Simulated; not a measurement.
**Run report: Si$_{2}$NH$_{5}$O, molecular dynamics (part 1 of 3)**

Si$_{2}$NH$_{5}$O, computed with RKS PBE-D4/6-31G.

It belongs to a series of runs on one base structure; here: dynamics from the highest image of the converged band. Figures and captions count atoms from 1; the log counts them from 0 in places.

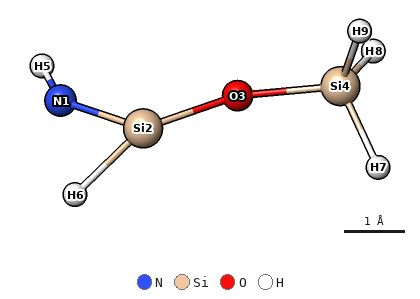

The starting structure (ball-and-stick view, seen at a tilt; atoms are numbered from 1 in the order of the input). Bond lengths as drawn: H–N 1.03 Å, H–Si 1.51 to 1.62 Å, N–Si 1.70 Å and O–Si 1.71 to 1.73 Å.

### Summary

| quantity | value |
| --- | --- |
| outcome | finished |
| mean temperature over the second half | 812 K |
| trajectory | 200 steps, 100 fs |
| ensemble | nve |
| temperature in the input | 100.0 K |
| time step | 0.5 fs |
| potential energy (last step) | −19356.7028 eV |
| mean-field energy (last step) | −19356.5207 eV |
| largest force (length of the vector) (last step) | 3.017 eV/Å |
| hardware | 1 thread of Arm Neoverse N1, 16 GiB of memory available, shared host |
| wall time | 12 min |
| peak memory | 0.1 GiB |

### Notes

So short a trajectory is not equilibrated.

### Input
```yaml
crystal:
  periodic: [false, false, false]
  atoms:
    - { symbol: "N", position_ang: [-0.447128, 2.451526, -1.16191] }
    - { symbol: Si, position_ang: [-0.797919, 1.233261, -0.022111] }
    - { symbol: O, position_ang: [0.150401, -0.183425, 0.151831] }
    - { symbol: Si, position_ang: [0.634713, -1.714188, 0.803548] }
    - { symbol: H, position_ang: [0.221145, 2.718832, -1.903632] }
    - { symbol: H, position_ang: [-2.010756, 1.924014, -0.85317] }
    - { symbol: H, position_ang: [-0.573848, -2.611796, 0.979367] }
    - { symbol: H, position_ang: [1.608341, -2.357832, -0.157624] }
    - { symbol: H, position_ang: [1.303551, -1.506594, 2.1466] }
basis:
  gaussian: { orbitals: "6-31G" }
hamiltonian:
  xc: pbe
  dispersion: d4
md:
  timestep: 0.5
  n_steps: 200
  ensemble: nve
  temperature: 100.0
  initial_velocities: maxwell_boltzmann
  seed: 4315
```

Run as:
```bash
dft run input.yaml --threads 1 --pin off --max-ram 2048MiB --backend cpu --events-out ev --progress --plain --runs-dir out
```

### Log
```
Engine: dft, aarch64-unknown-linux-gnu
Functional definition: PBE
  parameter kappa = 0.804
  parameter beta = 0.06672455060314922
  exchange = pbe_x(kappa = kappa, mu = beta*pi^2/3)
  correlation = pbe_c(beta = beta)
694 factors; integrals over basis functions are off by at most 1.7e-4 eV
mean field evaluation 1: about -19339.4728 eV, gradient 8.8e1 eV
mean field evaluation 2: about -19227.6131 eV, gradient 1.8e2 eV
mean field evaluation 4: about -19339.7053 eV, gradient 8.1e1 eV
mean field evaluation 8: about -19356.3743 eV, gradient 5.3e-1 eV
mean field evaluation 16: about -19356.3699 eV, gradient 5.4e-4 eV
mean field -19356.36990605 eV, -711.3334738287 hartree, gradient 3.7e-5 eV, S^2 0.000000; 0 other end points of the search recorded, 0 dependent functions left out
the calculation of the forces begins
reference -19356.36994574 eV, -711.3334752871 hartree; 24, 24 occupied and 30, 30 virtual orbitals, 694 factors
md step     0: t =     0.00 fs  T =   100.0 K  F+E_penalty+E_count = -19356.54859127 eV  E_kin = 0.090482 eV  conserved = -19356.45810927 eV  (28 SCF iters)
these checks for a lower state are left out or cut short: starts, cluster_reference, orbital_swaps, neighbouring_geometries, increment
694 factors; integrals over basis functions are off by at most 1.7e-4 eV
mean field -19356.36910660 eV, -711.3334444493 hartree, gradient 1.1e-5 eV, S^2 0.000000; 0 other end points of the search recorded, 0 dependent functions left out
the calculation of the forces begins
reference -19356.36914627 eV, -711.3334459072 hartree; 24, 24 occupied and 30, 30 virtual orbitals, 694 factors
md step     1: t =     0.50 fs  T =    99.2 K  F+E_penalty+E_count = -19356.54784493 eV  E_kin = 0.089746 eV  conserved = -19356.45809883 eV  (23 SCF iters)
[... from here on the SCF iterations and repeated set-up lines of each step are left out, up to the last step ...]
md step     2: t =     1.00 fs  T =    97.2 K  F+E_penalty+E_count = -19356.54601583 eV  E_kin = 0.087941 eV  conserved = -19356.45807451 eV  (23 SCF iters)
md step     3: t =     1.50 fs  T =    94.4 K  F+E_penalty+E_count = -19356.54347992 eV  E_kin = 0.085435 eV  conserved = -19356.45804524 eV  (23 SCF iters)
md step     4: t =     2.00 fs  T =    91.4 K  F+E_penalty+E_count = -19356.54069491 eV  E_kin = 0.082675 eV  conserved = -19356.45801989 eV  (23 SCF iters)
md step     5: t =     2.50 fs  T =    88.5 K  F+E_penalty+E_count = -19356.53805685 eV  E_kin = 0.080051 eV  conserved = -19356.45800567 eV  (23 SCF iters)
md step     6: t =     3.00 fs  T =    86.0 K  F+E_penalty+E_count = -19356.53579103 eV  E_kin = 0.077786 eV  conserved = -19356.45800533 eV  (23 SCF iters)
md step     7: t =     3.50 fs  T =    83.9 K  F+E_penalty+E_count = -19356.53390808 eV  E_kin = 0.075892 eV  conserved = -19356.45801647 eV  (23 SCF iters)
md step     8: t =     4.00 fs  T =    82.0 K  F+E_penalty+E_count = -19356.53223499 eV  E_kin = 0.074202 eV  conserved = -19356.45803341 eV  (23 SCF iters)
md step     9: t =     4.50 fs  T =    80.1 K  F+E_penalty+E_count = -19356.53050801 eV  E_kin = 0.072460 eV  conserved = -19356.45804788 eV  (23 SCF iters)
md step    10: t =     5.00 fs  T =    77.9 K  F+E_penalty+E_count = -19356.52850464 eV  E_kin = 0.070453 eV  conserved = -19356.45805158 eV  (24 SCF iters)
md step    11: t =     5.50 fs  T =    75.3 K  F+E_penalty+E_count = -19356.52617264 eV  E_kin = 0.068133 eV  conserved = -19356.45803979 eV  (23 SCF iters)
md step    12: t =     6.00 fs  T =    72.6 K  F+E_penalty+E_count = -19356.52370484 eV  E_kin = 0.065692 eV  conserved = -19356.45801299 eV  (23 SCF iters)
md step    13: t =     6.50 fs  T =    70.2 K  F+E_penalty+E_count = -19356.52152457 eV  E_kin = 0.063546 eV  conserved = -19356.45797865 eV  (23 SCF iters)
md step    14: t =     7.00 fs  T =    68.8 K  F+E_penalty+E_count = -19356.52017017 eV  E_kin = 0.062223 eV  conserved = -19356.45794763 eV  (23 SCF iters)
md step    15: t =     7.50 fs  T =    68.7 K  F+E_penalty+E_count = -19356.52012383 eV  E_kin = 0.062193 eV  conserved = -19356.45793057 eV  (23 SCF iters)
md step    16: t =     8.00 fs  T =    70.4 K  F+E_penalty+E_count = -19356.52165614 eV  E_kin = 0.063725 eV  conserved = -19356.45793101 eV  (23 SCF iters)
md step    17: t =     8.50 fs  T =    73.9 K  F+E_penalty+E_count = -19356.52476875 eV  E_kin = 0.066824 eV  conserved = -19356.45794456 eV  (23 SCF iters)
md step    18: t =     9.00 fs  T =    78.8 K  F+E_penalty+E_count = -19356.52926139 eV  E_kin = 0.071300 eV  conserved = -19356.45796092 eV  (23 SCF iters)
md step    19: t =     9.50 fs  T =    85.0 K  F+E_penalty+E_count = -19356.53489085 eV  E_kin = 0.076922 eV  conserved = -19356.45796883 eV  (23 SCF iters)
md step    20: t =    10.00 fs  T =    92.4 K  F+E_penalty+E_count = -19356.54154480 eV  E_kin = 0.083584 eV  conserved = -19356.45796113 eV  (23 SCF iters)
md step    21: t =    10.50 fs  T =   101.0 K  F+E_penalty+E_count = -19356.54935455 eV  E_kin = 0.091417 eV  conserved = -19356.45793730 eV  (23 SCF iters)
md step    22: t =    11.00 fs  T =   111.4 K  F+E_penalty+E_count = -19356.55870790 eV  E_kin = 0.100805 eV  conserved = -19356.45790245 eV  (23 SCF iters)
md step    23: t =    11.50 fs  T =   124.1 K  F+E_penalty+E_count = -19356.57017153 eV  E_kin = 0.112307 eV  conserved = -19356.45786485 eV  (24 SCF iters)
md step    24: t =    12.00 fs  T =   139.8 K  F+E_penalty+E_count = -19356.58436174 eV  E_kin = 0.126528 eV  conserved = -19356.45783343 eV  (28 SCF iters)
md step    25: t =    12.50 fs  T =   159.1 K  F+E_penalty+E_count = -19356.60180883 eV  E_kin = 0.143995 eV  conserved = -19356.45781399 eV  (24 SCF iters)
md step    26: t =    13.00 fs  T =   182.4 K  F+E_penalty+E_count = -19356.62285936 eV  E_kin = 0.165050 eV  conserved = -19356.45780900 eV  (24 SCF iters)
md step    27: t =    13.50 fs  T =   209.8 K  F+E_penalty+E_count = -19356.64763705 eV  E_kin = 0.189820 eV  conserved = -19356.45781713 eV  (24 SCF iters)
md step    28: t =    14.00 fs  T =   241.2 K  F+E_penalty+E_count = -19356.67607048 eV  E_kin = 0.218238 eV  conserved = -19356.45783257 eV  (24 SCF iters)
md step    29: t =    14.50 fs  T =   276.4 K  F+E_penalty+E_count = -19356.70798276 eV  E_kin = 0.250135 eV  conserved = -19356.45784796 eV  (24 SCF iters)
md step    30: t =    15.00 fs  T =   315.4 K  F+E_penalty+E_count = -19356.74321267 eV  E_kin = 0.285356 eV  conserved = -19356.45785627 eV  (24 SCF iters)
md step    31: t =    15.50 fs  T =   357.9 K  F+E_penalty+E_count = -19356.78172731 eV  E_kin = 0.323873 eV  conserved = -19356.45785407 eV  (30 SCF iters)
md step    32: t =    16.00 fs  T =   404.3 K  F+E_penalty+E_count = -19356.82367484 eV  E_kin = 0.365831 eV  conserved = -19356.45784428 eV  (30 SCF iters)
md step    33: t =    16.50 fs  T =   454.8 K  F+E_penalty+E_count = -19356.86933679 eV  E_kin = 0.411500 eV  conserved = -19356.45783658 eV  (30 SCF iters)
md step    34: t =    17.00 fs  T =   509.6 K  F+E_penalty+E_count = -19356.91897717 eV  E_kin = 0.461132 eV  conserved = -19356.45784549 eV  (30 SCF iters, 3 dispersion substeps)
md step    35: t =    17.50 fs  T =   568.9 K  F+E_penalty+E_count = -19356.97263134 eV  E_kin = 0.514749 eV  conserved = -19356.45788194 eV  (30 SCF iters, 3 dispersion substeps)
md step    36: t =    18.00 fs  T =   632.2 K  F+E_penalty+E_count = -19357.02993309 eV  E_kin = 0.571983 eV  conserved = -19356.45795039 eV  (30 SCF iters, 3 dispersion substeps)
md step    37: t =    18.50 fs  T =   698.5 K  F+E_penalty+E_count = -19357.09005523 eV  E_kin = 0.632011 eV  conserved = -19356.45804460 eV  (29 SCF iters, 3 dispersion substeps)
md step    38: t =    19.00 fs  T =   766.6 K  F+E_penalty+E_count = -19357.15180367 eV  E_kin = 0.693652 eV  conserved = -19356.45815143 eV  (29 SCF iters, 3 dispersion substeps)
md step    39: t =    19.50 fs  T =   835.0 K  F+E_penalty+E_count = -19357.21381853 eV  E_kin = 0.755562 eV  conserved = -19356.45825657 eV  (29 SCF iters, 3 dispersion substeps)
md step    40: t =    20.00 fs  T =   902.3 K  F+E_penalty+E_count = -19357.27479318 eV  E_kin = 0.816443 eV  conserved = -19356.45835006 eV  (29 SCF iters, 3 dispersion substeps)
md step    41: t =    20.50 fs  T =   967.3 K  F+E_penalty+E_count = -19357.33362582 eV  E_kin = 0.875197 eV  conserved = -19356.45842870 eV  (29 SCF iters, 3 dispersion substeps)
md step    42: t =    21.00 fs  T =  1028.9 K  F+E_penalty+E_count = -19357.38946323 eV  E_kin = 0.930967 eV  conserved = -19356.45849574 eV  (29 SCF iters, 3 dispersion substeps)
md step    43: t =    21.50 fs  T =  1086.5 K  F+E_penalty+E_count = -19357.44164548 eV  E_kin = 0.983088 eV  conserved = -19356.45855713 eV  (28 SCF iters, 3 dispersion substeps)
md step    44: t =    22.00 fs  T =  1139.4 K  F+E_penalty+E_count = -19357.48959980 eV  E_kin = 1.030980 eV  conserved = -19356.45861945 eV  (28 SCF iters, 3 dispersion substeps)
md step    45: t =    22.50 fs  T =  1187.0 K  F+E_penalty+E_count = -19357.53273497 eV  E_kin = 1.074050 eV  conserved = -19356.45868529 eV  (28 SCF iters, 3 dispersion substeps)
md step    46: t =    23.00 fs  T =  1228.6 K  F+E_penalty+E_count = -19357.57038437 eV  E_kin = 1.111631 eV  conserved = -19356.45875345 eV  (28 SCF iters, 3 dispersion substeps)
md step    47: t =    23.50 fs  T =  1263.2 K  F+E_penalty+E_count = -19357.60181333 eV  E_kin = 1.142995 eV  conserved = -19356.45881873 eV  (28 SCF iters, 3 dispersion substeps)
md step    48: t =    24.00 fs  T =  1290.2 K  F+E_penalty+E_count = -19357.62629898 eV  E_kin = 1.167427 eV  conserved = -19356.45887194 eV  (28 SCF iters, 3 dispersion substeps)
md step    49: t =    24.50 fs  T =  1309.0 K  F+E_penalty+E_count = -19357.64326946 eV  E_kin = 1.184366 eV  conserved = -19356.45890310 eV  (28 SCF iters, 3 dispersion substeps)
md step    50: t =    25.00 fs  T =  1319.1 K  F+E_penalty+E_count = -19357.65245350 eV  E_kin = 1.193548 eV  conserved = -19356.45890553 eV  (28 SCF iters, 3 dispersion substeps)
md step    51: t =    25.50 fs  T =  1320.8 K  F+E_penalty+E_count = -19357.65398739 eV  E_kin = 1.195110 eV  conserved = -19356.45887769 eV  (28 SCF iters, 3 dispersion substeps)
md step    52: t =    26.00 fs  T =  1314.7 K  F+E_penalty+E_count = -19357.64843813 eV  E_kin = 1.189612 eV  conserved = -19356.45882615 eV  (28 SCF iters, 3 dispersion substeps)
md step    53: t =    26.50 fs  T =  1301.9 K  F+E_penalty+E_count = -19357.63670688 eV  E_kin = 1.177943 eV  conserved = -19356.45876370 eV  (28 SCF iters, 3 dispersion substeps)
md step    54: t =    27.00 fs  T =  1283.3 K  F+E_penalty+E_count = -19357.61984121 eV  E_kin = 1.161137 eV  conserved = -19356.45870391 eV  (28 SCF iters, 3 dispersion substeps)
md step    55: t =    27.50 fs  T =  1260.1 K  F+E_penalty+E_count = -19357.59883533 eV  E_kin = 1.140180 eV  conserved = -19356.45865527 eV  (28 SCF iters, 3 dispersion substeps)
md step    56: t =    28.00 fs  T =  1233.3 K  F+E_penalty+E_count = -19357.57449986 eV  E_kin = 1.115881 eV  conserved = -19356.45861865 eV  (28 SCF iters, 3 dispersion substeps)
md step    57: t =    28.50 fs  T =  1203.4 K  F+E_penalty+E_count = -19357.54744979 eV  E_kin = 1.088863 eV  conserved = -19356.45858704 eV  (28 SCF iters, 3 dispersion substeps)
md step    58: t =    29.00 fs  T =  1171.1 K  F+E_penalty+E_count = -19357.51820231 eV  E_kin = 1.059651 eV  conserved = -19356.45855159 eV  (28 SCF iters, 3 dispersion substeps)
md step    59: t =    29.50 fs  T =  1137.0 K  F+E_penalty+E_count = -19357.48730465 eV  E_kin = 1.028798 eV  conserved = -19356.45850662 eV  (28 SCF iters, 3 dispersion substeps)
md step    60: t =    30.00 fs  T =  1101.8 K  F+E_penalty+E_count = -19357.45541567 eV  E_kin = 0.996963 eV  conserved = -19356.45845244 eV  (28 SCF iters, 3 dispersion substeps)
md step    61: t =    30.50 fs  T =  1066.4 K  F+E_penalty+E_count = -19357.42330032 eV  E_kin = 0.964906 eV  conserved = -19356.45839410 eV  (29 SCF iters, 3 dispersion substeps)
md step    62: t =    31.00 fs  T =  1031.6 K  F+E_penalty+E_count = -19357.39174354 eV  E_kin = 0.933403 eV  conserved = -19356.45834055 eV  (29 SCF iters, 3 dispersion substeps)
md step    63: t =    31.50 fs  T =   998.1 K  F+E_penalty+E_count = -19357.36141802 eV  E_kin = 0.903119 eV  conserved = -19356.45829921 eV  (29 SCF iters, 3 dispersion substeps)
md step    64: t =    32.00 fs  T =   966.5 K  F+E_penalty+E_count = -19357.33276687 eV  E_kin = 0.874492 eV  conserved = -19356.45827458 eV  (29 SCF iters, 3 dispersion substeps)
md step    65: t =    32.50 fs  T =   936.8 K  F+E_penalty+E_count = -19357.30593753 eV  E_kin = 0.847671 eV  conserved = -19356.45826685 eV  (27 SCF iters, 3 dispersion substeps)
md step    66: t =    33.00 fs  T =   909.0 K  F+E_penalty+E_count = -19357.28079006 eV  E_kin = 0.822520 eV  conserved = -19356.45827038 eV  (29 SCF iters, 3 dispersion substeps)
md step    67: t =    33.50 fs  T =   882.7 K  F+E_penalty+E_count = -19357.25698997 eV  E_kin = 0.798714 eV  conserved = -19356.45827568 eV  (28 SCF iters, 3 dispersion substeps)
md step    68: t =    34.00 fs  T =   857.5 K  F+E_penalty+E_count = -19357.23416464 eV  E_kin = 0.775892 eV  conserved = -19356.45827249 eV  (28 SCF iters, 3 dispersion substeps)
md step    69: t =    34.50 fs  T =   833.1 K  F+E_penalty+E_count = -19357.21208234 eV  E_kin = 0.753832 eV  conserved = -19356.45825065 eV  (28 SCF iters, 3 dispersion substeps)
md step    70: t =    35.00 fs  T =   809.7 K  F+E_penalty+E_count = -19357.19081254 eV  E_kin = 0.732607 eV  conserved = -19356.45820577 eV  (28 SCF iters, 3 dispersion substeps)
md step    71: t =    35.50 fs  T =   787.6 K  F+E_penalty+E_count = -19357.17080404 eV  E_kin = 0.712663 eV  conserved = -19356.45814127 eV  (28 SCF iters, 3 dispersion substeps)
md step    72: t =    36.00 fs  T =   767.9 K  F+E_penalty+E_count = -19357.15283785 eV  E_kin = 0.694769 eV  conserved = -19356.45806900 eV  (29 SCF iters, 3 dispersion substeps)
md step    73: t =    36.50 fs  T =   751.4 K  F+E_penalty+E_count = -19357.13784711 eV  E_kin = 0.679841 eV  conserved = -19356.45800628 eV  (29 SCF iters, 3 dispersion substeps)
md step    74: t =    37.00 fs  T =   739.0 K  F+E_penalty+E_count = -19357.12665383 eV  E_kin = 0.668684 eV  conserved = -19356.45796988 eV  (29 SCF iters, 3 dispersion substeps)
md step    75: t =    37.50 fs  T =   731.4 K  F+E_penalty+E_count = -19357.11971637 eV  E_kin = 0.661747 eV  conserved = -19356.45796975 eV  (29 SCF iters, 3 dispersion substeps)
md step    76: t =    38.00 fs  T =   728.3 K  F+E_penalty+E_count = -19357.11698262 eV  E_kin = 0.658978 eV  conserved = -19356.45800453 eV  (29 SCF iters, 3 dispersion substeps)
md step    77: t =    38.50 fs  T =   729.3 K  F+E_penalty+E_count = -19357.11790500 eV  E_kin = 0.659842 eV  conserved = -19356.45806328 eV  (29 SCF iters, 3 dispersion substeps)
md step    78: t =    39.00 fs  T =   733.3 K  F+E_penalty+E_count = -19357.12160139 eV  E_kin = 0.663471 eV  conserved = -19356.45813081 eV  (29 SCF iters, 3 dispersion substeps)
md step    79: t =    39.50 fs  T =   739.3 K  F+E_penalty+E_count = -19357.12709035 eV  E_kin = 0.668898 eV  conserved = -19356.45819242 eV  (29 SCF iters, 3 dispersion substeps)
md step    80: t =    40.00 fs  T =   746.3 K  F+E_penalty+E_count = -19357.13351654 eV  E_kin = 0.675279 eV  conserved = -19356.45823777 eV  (29 SCF iters, 3 dispersion substeps)
md step    81: t =    40.50 fs  T =   753.8 K  F+E_penalty+E_count = -19357.14030289 eV  E_kin = 0.682040 eV  conserved = -19356.45826304 eV  (29 SCF iters, 3 dispersion substeps)
md step    82: t =    41.00 fs  T =   761.4 K  F+E_penalty+E_count = -19357.14720393 eV  E_kin = 0.688934 eV  conserved = -19356.45826985 eV  (29 SCF iters, 3 dispersion substeps)
md step    83: t =    41.50 fs  T =   769.2 K  F+E_penalty+E_count = -19357.15427444 eV  E_kin = 0.696012 eV  conserved = -19356.45826283 eV  (29 SCF iters, 3 dispersion substeps)
md step    84: t =    42.00 fs  T =   777.5 K  F+E_penalty+E_count = -19357.16178680 eV  E_kin = 0.703539 eV  conserved = -19356.45824775 eV  (28 SCF iters, 3 dispersion substeps)
md step    85: t =    42.50 fs  T =   786.8 K  F+E_penalty+E_count = -19357.17013356 eV  E_kin = 0.711903 eV  conserved = -19356.45823029 eV  (29 SCF iters, 3 dispersion substeps)
md step    86: t =    43.00 fs  T =   797.4 K  F+E_penalty+E_count = -19357.17974187 eV  E_kin = 0.721529 eV  conserved = -19356.45821259 eV  (29 SCF iters, 3 dispersion substeps)
md step    87: t =    43.50 fs  T =   809.9 K  F+E_penalty+E_count = -19357.19102549 eV  E_kin = 0.732830 eV  conserved = -19356.45819516 eV  (29 SCF iters, 3 dispersion substeps)
md step    88: t =    44.00 fs  T =   824.7 K  F+E_penalty+E_count = -19357.20436973 eV  E_kin = 0.746192 eV  conserved = -19356.45817809 eV  (29 SCF iters, 3 dispersion substeps)
md step    89: t =    44.50 fs  T =   842.1 K  F+E_penalty+E_count = -19357.22013388 eV  E_kin = 0.761972 eV  conserved = -19356.45816151 eV  (29 SCF iters, 3 dispersion substeps)
md step    90: t =    45.00 fs  T =   862.6 K  F+E_penalty+E_count = -19357.23864741 eV  E_kin = 0.780499 eV  conserved = -19356.45814830 eV  (29 SCF iters, 3 dispersion substeps)
md step    91: t =    45.50 fs  T =   886.4 K  F+E_penalty+E_count = -19357.26016772 eV  E_kin = 0.802022 eV  conserved = -19356.45814535 eV  (29 SCF iters, 3 dispersion substeps)
md step    92: t =    46.00 fs  T =   913.6 K  F+E_penalty+E_count = -19357.28478181 eV  E_kin = 0.826620 eV  conserved = -19356.45816230 eV  (29 SCF iters, 3 dispersion substeps)
md step    93: t =    46.50 fs  T =   943.9 K  F+E_penalty+E_count = -19357.31226826 eV  E_kin = 0.854059 eV  conserved = -19356.45820974 eV  (29 SCF iters, 3 dispersion substeps)
md step    94: t =    47.00 fs  T =   976.6 K  F+E_penalty+E_count = -19357.34196229 eV  E_kin = 0.883669 eV  conserved = -19356.45829307 eV  (29 SCF iters, 3 dispersion substeps)
md step    95: t =    47.50 fs  T =  1010.5 K  F+E_penalty+E_count = -19357.37269229 eV  E_kin = 0.914283 eV  conserved = -19356.45840963 eV  (29 SCF iters, 3 dispersion substeps)
md step    96: t =    48.00 fs  T =  1043.6 K  F+E_penalty+E_count = -19357.40283114 eV  E_kin = 0.944282 eV  conserved = -19356.45854915 eV  (29 SCF iters, 3 dispersion substeps)
md step    97: t =    48.50 fs  T =  1074.0 K  F+E_penalty+E_count = -19357.43046057 eV  E_kin = 0.971764 eV  conserved = -19356.45869649 eV  (28 SCF iters, 3 dispersion substeps)
md step    98: t =    49.00 fs  T =  1099.4 K  F+E_penalty+E_count = -19357.45360114 eV  E_kin = 0.994766 eV  conserved = -19356.45883519 eV  (28 SCF iters, 3 dispersion substeps)
md step    99: t =    49.50 fs  T =  1117.9 K  F+E_penalty+E_count = -19357.47044363 eV  E_kin = 1.011490 eV  conserved = -19356.45895364 eV  (28 SCF iters, 3 dispersion substeps)
md step   100: t =    50.00 fs  T =  1127.8 K  F+E_penalty+E_count = -19357.47951884 eV  E_kin = 1.020476 eV  conserved = -19356.45904318 eV  (28 SCF iters, 3 dispersion substeps)
md step   101: t =    50.50 fs  T =  1128.1 K  F+E_penalty+E_count = -19357.47980113 eV  E_kin = 1.020701 eV  conserved = -19356.45910014 eV  (28 SCF iters, 3 dispersion substeps)
```
